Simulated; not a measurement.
# AlN2: one candidate structure

Aim: relax AlN2 from this start, Cr2B type (I4/mcm, No. 140), and see where it ends.

Method: DFT PBE, scalar-relativistic, plane waves, PAW.

1 further run of the same task is left out (set aside as unsound or not needed).

## Step 1: Starting point

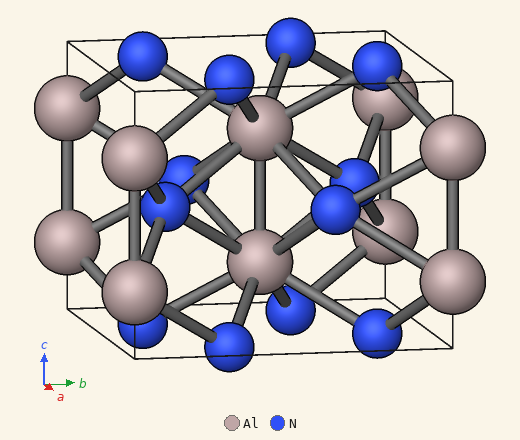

The starting structure, seen slightly off an axis (aluminium light grey, nitrogen blue). Atoms on the faces are drawn again on the opposite ones. The cell drawn here is the conventional one.

As a file:

```
Al N
1.0
    -2.60821    2.60821    2.17108
     2.60821   -2.60821    2.17108
     2.60821    2.60821   -2.17108
Al N
2 4
Cartesian
  0.0000 0.0000 1.0855
  0.0000 0.0000 3.2566
  0.8711 3.4794 0.0000
  1.7371 0.8711 0.0000
  1.7371 -0.8711 2.1711
  0.8711 1.7371 2.1711
```

## Step 2: Quick check of gap, pressure and forces

input.yaml reads:

```yaml
crystal:
  lattice:
    - [-2.6082142105, 2.6082142105, 2.171080527]
    - [2.6082142105, -2.6082142105, 2.171080527]
    - [2.6082142105, 2.6082142105, -2.171080527]
  atoms:
    - { symbol: Al, position: [0.25, 0.25, 0.0] }
    - { symbol: Al, position: [0.75, 0.75, 0.0] }
    - { symbol: "N", position: [0.667, 0.167, 0.834] }
    - { symbol: "N", position: [0.167, 0.333, 0.5] }
    - { symbol: "N", position: [0.333, 0.833, 0.166] }
    - { symbol: "N", position: [0.833, 0.667, 0.5] }
basis:
  ecutwfc: 420
kpoints:
  mp_grid: { grid: [6, 6, 6] }
hamiltonian:
  xc: pbe
scf:
  occupations: { method: gaussian, width: 0.1 }
  lower_state_search: "off"
output:
  forces: true
  stress: true
  eigenvalues: true
```

Launch:

```bash
$ dft run input.yaml --threads 1 --pin off --max-ram 2560MiB --backend cpu --events-out ev --progress --plain --runs-dir out
```

Standard output, cut to the lines that bear on the results:

```text
Warning: RAYON_NUM_THREADS=1 ignored (pool sized by the plan → 1); use --threads N
[...]
Pseudopotentials: kind: paw
Pseudopotential: Al, paw, valence charge 3, recommended cutoff 420 eV (normal), Al.paw
Pseudopotential: N, paw, valence charge 5, recommended cutoff 420 eV (normal), N.paw
Functional definition: PBE
[...]
Crystal: 6 atoms, lattice volume = 59.078 Å³
Basis set: ecut = 420 eV, 1167 PW (Γ), exchange–correlation on 60×60×60 points (8 copies of the dense FFT grid, shifted against one another)
Bands: 19, of which v1, the nominal top of the filled ones, is band 13 counted from 1 (12 counted from 0)
Symmetry: 16 space group operations
Space group: I4/mcm (ITA 140), of the structure as read, at distance tolerance 3.9e-5 Å
[...]
  atom   1  Al     0.00000000     0.00000000     0.00000000
  atom   2  Al     0.00000000    -0.00000000     0.00000000
  atom   3  N      0.40721341     0.40721341     0.00000000
  atom   4  N     -0.40721341     0.40721341    -0.00000000
  atom   5  N     -0.40721341    -0.40721341     0.00000000
  atom   6  N      0.40721341    -0.40721341    -0.00000000
[...]
--- Stress (GPa, compression-positive) ---
      -37.026708       0.000000       0.000000
        0.000000     -37.026708       0.000000
        0.000000       0.000000      43.521584
  P = ⅓ Tr σ = -10.1773 GPa (-101.773 kbar)
--- Band table (eV; the first three rows and the last of 30) ---
  k-point 0: bands = ["-9.2135", "-5.1539", "-4.4155", "-4.4155", "2.2887", "2.5668", "2.5668", "3.8082", "3.8082", "4.1810", "4.2382", "6.1378", "6.6980", "8.5992", "8.5992", "8.9695", "9.2039", "11.1597", "15.2282"]
[...]
```

It took 1.8 s on 1 thread of Arm Neoverse V2, shared host; peak memory 0.3 GiB.

Read-out: pressure -10.2 GPa, largest force 0.58 eV/Å, gap on this mesh none (metal). Stress or forces are large, so a loose relaxation on a coarse mesh comes first.

[end of part 1 of 3]
